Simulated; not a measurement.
Si$_{2}$H$_{3}$Cl$_{3}$: molecular dynamics (part 1 of 3)

The run: molecular dynamics of Si$_{2}$H$_{3}$Cl$_{3}$. Method and program: RKS PBE0-D4/6-31G.

It belongs to a series of runs on one base structure; here: dynamics from the start. Figures and captions count atoms from 1; the log counts them from 0 in places.

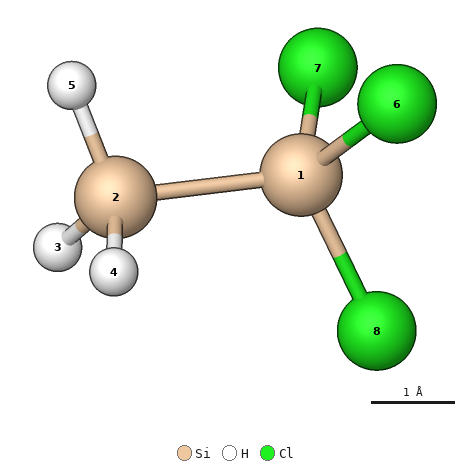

Fig. 1: The starting structure (ball-and-stick view, seen at a tilt; atoms are numbered from 1 in the order of the input). Bond lengths as drawn: Cl–Si 2.17 Å, H–Si 1.50 Å and Si–Si 2.35 Å.

The input
```yaml
crystal:
  periodic: [false, false, false]
  atoms:
    - { symbol: Si, position_ang: [0.00041, 2.4e-05, -0.01445] }
    - { symbol: Si, position_ang: [8.6e-05, -3.6e-05, 2.336739] }
    - { symbol: H, position_ang: [-1.422797, -0.149374, 2.775174] }
    - { symbol: H, position_ang: [0.840784, -1.157572, 2.775447] }
    - { symbol: H, position_ang: [0.582134, 1.306861, 2.775324] }
    - { symbol: Cl, position_ang: [2.006602, 0.196837, -0.811019] }
    - { symbol: Cl, position_ang: [-1.172924, 1.638943, -0.811495] }
    - { symbol: Cl, position_ang: [-0.832095, -1.835684, -0.81142] }
basis:
  gaussian: { orbitals: "6-31G" }
hamiltonian:
  xc: pbe0
  dispersion: d4
md:
  timestep: 0.25
  n_steps: 100
  ensemble: nve
  temperature: 500.0
  initial_velocities: maxwell_boltzmann
  seed: 865597
```

Machine: 1 thread of Arm Neoverse V1, 24 GiB of memory available, shared host.

Launch command:
```bash
dft run input.yaml --threads 1 --pin off --max-ram 2048MiB --backend cpu --events-out ev --progress --plain --runs-dir out
```

Output
```
Engine: dft, aarch64-unknown-linux-gnu
Functional definition: PBE0
  parameter a = 0.25
  parameter kappa = 0.804
  parameter beta = 0.06672455060314922
  exchange = (1 - a)*pbe_x(kappa = kappa, mu = beta*pi^2/3) + a*exact_x
  correlation = pbe_c(beta = beta)
849 factors; integrals over basis functions are off by at most 1.7e-4 eV
mean field evaluation 1: about -53349.6015 eV, gradient 2.0e1 eV
mean field evaluation 2: about -53348.7058 eV, gradient 2.7e1 eV
mean field evaluation 4: about -53351.1216 eV, gradient 3.3e-1 eV
mean field evaluation 8: about -53351.1244 eV, gradient 1.8e-3 eV
mean field -53351.12437607 eV, -1960.6176581297 hartree, gradient 5.2e-6 eV, S^2 0.000000; 0 other end points of the search recorded, 0 dependent functions left out
the calculation of the forces begins
reference -53351.12440532 eV, -1960.6176592047 hartree; 41, 41 occupied and 30, 30 virtual orbitals, 849 factors
md step     0: t =     0.00 fs  T =   500.0 K  F+E_penalty+E_count = -53351.39167134 eV  E_kin = 0.387780 eV  conserved = -53351.00389135 eV  (22 SCF iters)
these checks for a lower state are left out or cut short: starts, cluster_reference, orbital_swaps, neighbouring_geometries, increment
849 factors; integrals over basis functions are off by at most 1.7e-4 eV
mean field evaluation 16: about -53351.1238 eV, gradient 1.7e-4 eV
mean field -53351.12376860 eV, -1960.6176358057 hartree, gradient 8.5e-6 eV, S^2 0.000000; 0 other end points of the search recorded, 0 dependent functions left out
the calculation of the forces begins
reference -53351.12379785 eV, -1960.6176368806 hartree; 41, 41 occupied and 30, 30 virtual orbitals, 849 factors
md step     1: t =     0.25 fs  T =   499.2 K  F+E_penalty+E_count = -53351.39105536 eV  E_kin = 0.387165 eV  conserved = -53351.00389037 eV  (19 SCF iters)
[... from here on the SCF iterations and repeated set-up lines of each step are left out, up to the last step ...]
md step     2: t =     0.50 fs  T =   496.8 K  F+E_penalty+E_count = -53351.38922251 eV  E_kin = 0.385336 eV  conserved = -53351.00388666 eV  (19 SCF iters)
md step     3: t =     0.75 fs  T =   493.0 K  F+E_penalty+E_count = -53351.38623321 eV  E_kin = 0.382353 eV  conserved = -53351.00388035 eV  (20 SCF iters)
md step     4: t =     1.00 fs  T =   487.8 K  F+E_penalty+E_count = -53351.38218879 eV  E_kin = 0.378317 eV  conserved = -53351.00387174 eV  (20 SCF iters)
md step     5: t =     1.25 fs  T =   481.4 K  F+E_penalty+E_count = -53351.37722695 eV  E_kin = 0.373366 eV  conserved = -53351.00386113 eV  (20 SCF iters)
md step     6: t =     1.50 fs  T =   474.1 K  F+E_penalty+E_count = -53351.37151612 eV  E_kin = 0.367667 eV  conserved = -53351.00384923 eV  (20 SCF iters)
md step     7: t =     1.75 fs  T =   466.0 K  F+E_penalty+E_count = -53351.36524707 eV  E_kin = 0.361411 eV  conserved = -53351.00383639 eV  (20 SCF iters)
md step     8: t =     2.00 fs  T =   457.5 K  F+E_penalty+E_count = -53351.35862476 eV  E_kin = 0.354802 eV  conserved = -53351.00382325 eV  (20 SCF iters)
md step     9: t =     2.25 fs  T =   448.8 K  F+E_penalty+E_count = -53351.35185856 eV  E_kin = 0.348048 eV  conserved = -53351.00381044 eV  (21 SCF iters)
md step    10: t =     2.50 fs  T =   440.1 K  F+E_penalty+E_count = -53351.34515233 eV  E_kin = 0.341354 eV  conserved = -53351.00379850 eV  (21 SCF iters)
md step    11: t =     2.75 fs  T =   431.8 K  F+E_penalty+E_count = -53351.33869525 eV  E_kin = 0.334907 eV  conserved = -53351.00378813 eV  (21 SCF iters)
md step    12: t =     3.00 fs  T =   424.0 K  F+E_penalty+E_count = -53351.33265291 eV  E_kin = 0.328873 eV  conserved = -53351.00377998 eV  (20 SCF iters)
md step    13: t =     3.25 fs  T =   417.0 K  F+E_penalty+E_count = -53351.32715926 eV  E_kin = 0.323385 eV  conserved = -53351.00377387 eV  (21 SCF iters)
md step    14: t =     3.50 fs  T =   410.7 K  F+E_penalty+E_count = -53351.32231250 eV  E_kin = 0.318542 eV  conserved = -53351.00377023 eV  (21 SCF iters)
md step    15: t =     3.75 fs  T =   405.4 K  F+E_penalty+E_count = -53351.31817079 eV  E_kin = 0.314402 eV  conserved = -53351.00376924 eV  (21 SCF iters)
md step    16: t =     4.00 fs  T =   401.0 K  F+E_penalty+E_count = -53351.31475076 eV  E_kin = 0.310980 eV  conserved = -53351.00377049 eV  (21 SCF iters)
md step    17: t =     4.25 fs  T =   397.5 K  F+E_penalty+E_count = -53351.31202984 eV  E_kin = 0.308256 eV  conserved = -53351.00377432 eV  (21 SCF iters)
md step    18: t =     4.50 fs  T =   394.8 K  F+E_penalty+E_count = -53351.30994771 eV  E_kin = 0.306168 eV  conserved = -53351.00378016 eV  (20 SCF iters)
md step    19: t =     4.75 fs  T =   392.8 K  F+E_penalty+E_count = -53351.30841227 eV  E_kin = 0.304625 eV  conserved = -53351.00378759 eV  (21 SCF iters)
md step    20: t =     5.00 fs  T =   391.3 K  F+E_penalty+E_count = -53351.30730567 eV  E_kin = 0.303510 eV  conserved = -53351.00379616 eV  (20 SCF iters)
md step    21: t =     5.25 fs  T =   390.3 K  F+E_penalty+E_count = -53351.30649143 eV  E_kin = 0.302686 eV  conserved = -53351.00380540 eV  (23 SCF iters)
md step    22: t =     5.50 fs  T =   389.4 K  F+E_penalty+E_count = -53351.30582205 eV  E_kin = 0.302007 eV  conserved = -53351.00381483 eV  (20 SCF iters)
md step    23: t =     5.75 fs  T =   388.5 K  F+E_penalty+E_count = -53351.30514648 eV  E_kin = 0.301322 eV  conserved = -53351.00382403 eV  (20 SCF iters)
md step    24: t =     6.00 fs  T =   387.4 K  F+E_penalty+E_count = -53351.30431722 eV  E_kin = 0.300485 eV  conserved = -53351.00383254 eV  (20 SCF iters)
md step    25: t =     6.25 fs  T =   386.0 K  F+E_penalty+E_count = -53351.30319692 eV  E_kin = 0.299357 eV  conserved = -53351.00384005 eV  (20 SCF iters)
md step    26: t =     6.50 fs  T =   384.0 K  F+E_penalty+E_count = -53351.30166371 eV  E_kin = 0.297817 eV  conserved = -53351.00384628 eV  (20 SCF iters)
md step    27: t =     6.75 fs  T =   381.4 K  F+E_penalty+E_count = -53351.29961597 eV  E_kin = 0.295765 eV  conserved = -53351.00385120 eV  (20 SCF iters)
md step    28: t =     7.00 fs  T =   377.9 K  F+E_penalty+E_count = -53351.29697518 eV  E_kin = 0.293121 eV  conserved = -53351.00385432 eV  (20 SCF iters)
md step    29: t =     7.25 fs  T =   373.7 K  F+E_penalty+E_count = -53351.29368934 eV  E_kin = 0.289834 eV  conserved = -53351.00385573 eV  (20 SCF iters)
md step    30: t =     7.50 fs  T =   368.6 K  F+E_penalty+E_count = -53351.28973390 eV  E_kin = 0.285878 eV  conserved = -53351.00385545 eV  (20 SCF iters)
md step    31: t =     7.75 fs  T =   362.7 K  F+E_penalty+E_count = -53351.28511243 eV  E_kin = 0.281259 eV  conserved = -53351.00385337 eV  (21 SCF iters)
md step    32: t =     8.00 fs  T =   355.9 K  F+E_penalty+E_count = -53351.27985678 eV  E_kin = 0.276007 eV  conserved = -53351.00384969 eV  (21 SCF iters)
md step    33: t =     8.25 fs  T =   348.4 K  F+E_penalty+E_count = -53351.27402575 eV  E_kin = 0.270181 eV  conserved = -53351.00384439 eV  (21 SCF iters)
md step    34: t =     8.50 fs  T =   340.2 K  F+E_penalty+E_count = -53351.26770377 eV  E_kin = 0.263866 eV  conserved = -53351.00383763 eV  (21 SCF iters)
md step    35: t =     8.75 fs  T =   331.6 K  F+E_penalty+E_count = -53351.26099846 eV  E_kin = 0.257169 eV  conserved = -53351.00382963 eV  (21 SCF iters)
md step    36: t =     9.00 fs  T =   322.6 K  F+E_penalty+E_count = -53351.25403714 eV  E_kin = 0.250217 eV  conserved = -53351.00382030 eV  (21 SCF iters)
md step    37: t =     9.25 fs  T =   313.5 K  F+E_penalty+E_count = -53351.24696439 eV  E_kin = 0.243154 eV  conserved = -53351.00381059 eV  (21 SCF iters)
md step    38: t =     9.50 fs  T =   304.5 K  F+E_penalty+E_count = -53351.23993549 eV  E_kin = 0.236135 eV  conserved = -53351.00380043 eV  (21 SCF iters)
md step    39: t =     9.75 fs  T =   295.7 K  F+E_penalty+E_count = -53351.23311271 eV  E_kin = 0.229322 eV  conserved = -53351.00379022 eV  (20 SCF iters)
md step    40: t =    10.00 fs  T =   287.4 K  F+E_penalty+E_count = -53351.22665939 eV  E_kin = 0.222879 eV  conserved = -53351.00378058 eV  (20 SCF iters)
md step    41: t =    10.25 fs  T =   279.7 K  F+E_penalty+E_count = -53351.22073278 eV  E_kin = 0.216961 eV  conserved = -53351.00377142 eV  (19 SCF iters)
md step    42: t =    10.50 fs  T =   273.0 K  F+E_penalty+E_count = -53351.21547920 eV  E_kin = 0.211716 eV  conserved = -53351.00376338 eV  (18 SCF iters)
md step    43: t =    10.75 fs  T =   267.3 K  F+E_penalty+E_count = -53351.21102657 eV  E_kin = 0.207270 eV  conserved = -53351.00375680 eV  (18 SCF iters)
md step    44: t =    11.00 fs  T =   262.7 K  F+E_penalty+E_count = -53351.20747892 eV  E_kin = 0.203727 eV  conserved = -53351.00375212 eV  (23 SCF iters)
md step    45: t =    11.25 fs  T =   259.4 K  F+E_penalty+E_count = -53351.20491071 eV  E_kin = 0.201161 eV  conserved = -53351.00374958 eV  (18 SCF iters)
md step    46: t =    11.50 fs  T =   257.4 K  F+E_penalty+E_count = -53351.20336269 eV  E_kin = 0.199613 eV  conserved = -53351.00374932 eV  (18 SCF iters)
md step    47: t =    11.75 fs  T =   256.7 K  F+E_penalty+E_count = -53351.20283891 eV  E_kin = 0.199087 eV  conserved = -53351.00375145 eV  (18 SCF iters)
md step    48: t =    12.00 fs  T =   257.3 K  F+E_penalty+E_count = -53351.20330526 eV  E_kin = 0.199549 eV  conserved = -53351.00375597 eV  (18 SCF iters)
md step    49: t =    12.25 fs  T =   259.1 K  F+E_penalty+E_count = -53351.20468950 eV  E_kin = 0.200927 eV  conserved = -53351.00376247 eV  (20 SCF iters)
md step    50: t =    12.50 fs  T =   261.9 K  F+E_penalty+E_count = -53351.20688455 eV  E_kin = 0.203113 eV  conserved = -53351.00377126 eV  (20 SCF iters)
md step    51: t =    12.75 fs  T =   265.6 K  F+E_penalty+E_count = -53351.20975079 eV  E_kin = 0.205969 eV  conserved = -53351.00378171 eV  (20 SCF iters)
md step    52: t =    13.00 fs  T =   269.9 K  F+E_penalty+E_count = -53351.21312265 eV  E_kin = 0.209329 eV  conserved = -53351.00379331 eV  (20 SCF iters)
md step    53: t =    13.25 fs  T =   274.7 K  F+E_penalty+E_count = -53351.21681566 eV  E_kin = 0.213010 eV  conserved = -53351.00380570 eV  (19 SCF iters)
md step    54: t =    13.50 fs  T =   279.6 K  F+E_penalty+E_count = -53351.22063402 eV  E_kin = 0.216816 eV  conserved = -53351.00381825 eV  (20 SCF iters)
md step    55: t =    13.75 fs  T =   284.4 K  F+E_penalty+E_count = -53351.22437963 eV  E_kin = 0.220549 eV  conserved = -53351.00383042 eV  (20 SCF iters)
md step    56: t =    14.00 fs  T =   288.8 K  F+E_penalty+E_count = -53351.22786088 eV  E_kin = 0.224019 eV  conserved = -53351.00384163 eV  (20 SCF iters)
md step    57: t =    14.25 fs  T =   292.8 K  F+E_penalty+E_count = -53351.23090151 eV  E_kin = 0.227050 eV  conserved = -53351.00385140 eV  (20 SCF iters)
md step    58: t =    14.50 fs  T =   295.9 K  F+E_penalty+E_count = -53351.23334856 eV  E_kin = 0.229489 eV  conserved = -53351.00385927 eV  (20 SCF iters)
md step    59: t =    14.75 fs  T =   298.1 K  F+E_penalty+E_count = -53351.23507947 eV  E_kin = 0.231215 eV  conserved = -53351.00386478 eV  (20 SCF iters)
md step    60: t =    15.00 fs  T =   299.3 K  F+E_penalty+E_count = -53351.23600807 eV  E_kin = 0.232140 eV  conserved = -53351.00386782 eV  (20 SCF iters)
md step    61: t =    15.25 fs  T =   299.4 K  F+E_penalty+E_count = -53351.23608830 eV  E_kin = 0.232220 eV  conserved = -53351.00386822 eV  (20 SCF iters)
md step    62: t =    15.50 fs  T =   298.4 K  F+E_penalty+E_count = -53351.23531652 eV  E_kin = 0.231451 eV  conserved = -53351.00386587 eV  (20 SCF iters)
md step    63: t =    15.75 fs  T =   296.4 K  F+E_penalty+E_count = -53351.23373195 eV  E_kin = 0.229871 eV  conserved = -53351.00386095 eV  (20 SCF iters)
md step    64: t =    16.00 fs  T =   293.4 K  F+E_penalty+E_count = -53351.23141463 eV  E_kin = 0.227561 eV  conserved = -53351.00385371 eV  (20 SCF iters)
md step    65: t =    16.25 fs  T =   289.6 K  F+E_penalty+E_count = -53351.22848154 eV  E_kin = 0.224637 eV  conserved = -53351.00384449 eV  (20 SCF iters)
md step    66: t =    16.50 fs  T =   285.3 K  F+E_penalty+E_count = -53351.22508096 eV  E_kin = 0.221247 eV  conserved = -53351.00383380 eV  (20 SCF iters)
md step    67: t =    16.75 fs  T =   280.5 K  F+E_penalty+E_count = -53351.22138485 eV  E_kin = 0.217563 eV  conserved = -53351.00382213 eV  (20 SCF iters)
md step    68: t =    17.00 fs  T =   275.6 K  F+E_penalty+E_count = -53351.21758025 eV  E_kin = 0.213770 eV  conserved = -53351.00381011 eV  (23 SCF iters)
md step    69: t =    17.25 fs  T =   270.9 K  F+E_penalty+E_count = -53351.21385958 eV  E_kin = 0.210061 eV  conserved = -53351.00379836 eV  (20 SCF iters)
md step    70: t =    17.50 fs  T =   266.4 K  F+E_penalty+E_count = -53351.21041087 eV  E_kin = 0.206623 eV  conserved = -53351.00378776 eV  (20 SCF iters)
md step    71: t =    17.75 fs  T =   262.6 K  F+E_penalty+E_count = -53351.20740699 eV  E_kin = 0.203629 eV  conserved = -53351.00377837 eV  (20 SCF iters)
md step    72: t =    18.00 fs  T =   259.5 K  F+E_penalty+E_count = -53351.20499845 eV  E_kin = 0.201227 eV  conserved = -53351.00377112 eV  (20 SCF iters)
md step    73: t =    18.25 fs  T =   257.3 K  F+E_penalty+E_count = -53351.20330392 eV  E_kin = 0.199538 eV  conserved = -53351.00376597 eV  (18 SCF iters)
md step    74: t =    18.50 fs  T =   256.1 K  F+E_penalty+E_count = -53351.20240599 eV  E_kin = 0.198643 eV  conserved = -53351.00376335 eV  (18 SCF iters)
md step    75: t =    18.75 fs  T =   256.1 K  F+E_penalty+E_count = -53351.20234675 eV  E_kin = 0.198583 eV  conserved = -53351.00376334 eV  (18 SCF iters)
md step    76: t =    19.00 fs  T =   257.1 K  F+E_penalty+E_count = -53351.20312691 eV  E_kin = 0.199361 eV  conserved = -53351.00376600 eV  (18 SCF iters)
md step    77: t =    19.25 fs  T =   259.1 K  F+E_penalty+E_count = -53351.20470609 eV  E_kin = 0.200935 eV  conserved = -53351.00377059 eV  (18 SCF iters)
md step    78: t =    19.50 fs  T =   262.0 K  F+E_penalty+E_count = -53351.20700790 eV  E_kin = 0.203230 eV  conserved = -53351.00377742 eV  (18 SCF iters)
md step    79: t =    19.75 fs  T =   265.8 K  F+E_penalty+E_count = -53351.20992297 eV  E_kin = 0.206137 eV  conserved = -53351.00378582 eV  (18 SCF iters)
md step    80: t =    20.00 fs  T =   270.2 K  F+E_penalty+E_count = -53351.21331665 eV  E_kin = 0.209521 eV  conserved = -53351.00379534 eV  (21 SCF iters)
md step    81: t =    20.25 fs  T =   274.9 K  F+E_penalty+E_count = -53351.21703610 eV  E_kin = 0.213231 eV  conserved = -53351.00380549 eV  (21 SCF iters)
md step    82: t =    20.50 fs  T =   279.9 K  F+E_penalty+E_count = -53351.22091813 eV  E_kin = 0.217102 eV  conserved = -53351.00381577 eV  (21 SCF iters)
md step    83: t =    20.75 fs  T =   284.9 K  F+E_penalty+E_count = -53351.22479695 eV  E_kin = 0.220971 eV  conserved = -53351.00382578 eV  (21 SCF iters)
md step    84: t =    21.00 fs  T =   289.7 K  F+E_penalty+E_count = -53351.22851121 eV  E_kin = 0.224676 eV  conserved = -53351.00383502 eV  (20 SCF iters)
md step    85: t =    21.25 fs  T =   294.1 K  F+E_penalty+E_count = -53351.23191079 eV  E_kin = 0.228068 eV  conserved = -53351.00384320 eV  (21 SCF iters)
md step    86: t =    21.50 fs  T =   297.9 K  F+E_penalty+E_count = -53351.23486204 eV  E_kin = 0.231012 eV  conserved = -53351.00385007 eV  (21 SCF iters)
md step    87: t =    21.75 fs  T =   300.9 K  F+E_penalty+E_count = -53351.23725237 eV  E_kin = 0.233397 eV  conserved = -53351.00385549 eV  (21 SCF iters)
md step    88: t =    22.00 fs  T =   303.2 K  F+E_penalty+E_count = -53351.23899317 eV  E_kin = 0.235134 eV  conserved = -53351.00385916 eV  (21 SCF iters)
md step    89: t =    22.25 fs  T =   304.5 K  F+E_penalty+E_count = -53351.24002273 eV  E_kin = 0.236162 eV  conserved = -53351.00386114 eV  (21 SCF iters)
md step    90: t =    22.50 fs  T =   304.9 K  F+E_penalty+E_count = -53351.24030696 eV  E_kin = 0.236446 eV  conserved = -53351.00386135 eV  (21 SCF iters)
md step    91: t =    22.75 fs  T =   304.3 K  F+E_penalty+E_count = -53351.23984017 eV  E_kin = 0.235980 eV  conserved = -53351.00385983 eV  (21 SCF iters)
md step    92: t =    23.00 fs  T =   302.7 K  F+E_penalty+E_count = -53351.23864461 eV  E_kin = 0.234788 eV  conserved = -53351.00385664 eV  (23 SCF iters)
md step    93: t =    23.25 fs  T =   300.3 K  F+E_penalty+E_count = -53351.23676952 eV  E_kin = 0.232918 eV  conserved = -53351.00385191 eV  (21 SCF iters)
md step    94: t =    23.50 fs  T =   297.1 K  F+E_penalty+E_count = -53351.23428938 eV  E_kin = 0.230444 eV  conserved = -53351.00384573 eV  (21 SCF iters)
md step    95: t =    23.75 fs  T =   293.3 K  F+E_penalty+E_count = -53351.23130217 eV  E_kin = 0.227463 eV  conserved = -53351.00383880 eV  (21 SCF iters)
md step    96: t =    24.00 fs  T =   288.9 K  F+E_penalty+E_count = -53351.22792456 eV  E_kin = 0.224094 eV  conserved = -53351.00383037 eV  (21 SCF iters)
md step    97: t =    24.25 fs  T =   284.3 K  F+E_penalty+E_count = -53351.22429116 eV  E_kin = 0.220470 eV  conserved = -53351.00382117 eV  (21 SCF iters)
md step    98: t =    24.50 fs  T =   279.5 K  F+E_penalty+E_count = -53351.22054863 eV  E_kin = 0.216737 eV  conserved = -53351.00381161 eV  (21 SCF iters)
md step    99: t =    24.75 fs  T =   274.7 K  F+E_penalty+E_count = -53351.21685089 eV  E_kin = 0.213049 eV  conserved = -53351.00380178 eV  (21 SCF iters)
these checks for a lower state are left out or cut short: starts, cluster_reference, orbital_swaps, neighbouring_geometries, increment
849 factors; integrals over basis functions are off by at most 1.7e-4 eV
mean field evaluation 640: about -53350.9474 eV, gradient 7.7e-5 eV
mean field -53350.94738025 eV, -1960.6111536534 hartree, gradient 6.4e-6 eV, S^2 0.000000; 0 other end points of the search recorded, 0 dependent functions left out
the calculation of the forces begins
reference -53350.94740951 eV, -1960.6111547284 hartree; 41, 41 occupied and 30, 30 virtual orbitals, 849 factors
849 factors; integrals over basis functions are off by at most 1.7e-4 eV
mean field -53350.94738025 eV, -1960.6111536534 hartree, gradient 6.4e-6 eV, S^2 0.000000; 1 other end points of the search recorded, 0 dependent functions left out
the calculation of the forces begins
reference -53350.94740951 eV, -1960.6111547284 hartree; 41, 41 occupied and 30, 30 virtual orbitals, 849 factors
md step   100: t =    25.00 fs  T =   270.2 K  F+E_penalty+E_count = -53351.21335451 eV  E_kin = 0.209562 eV  conserved = -53351.00379217 eV  (23 SCF iters)
```
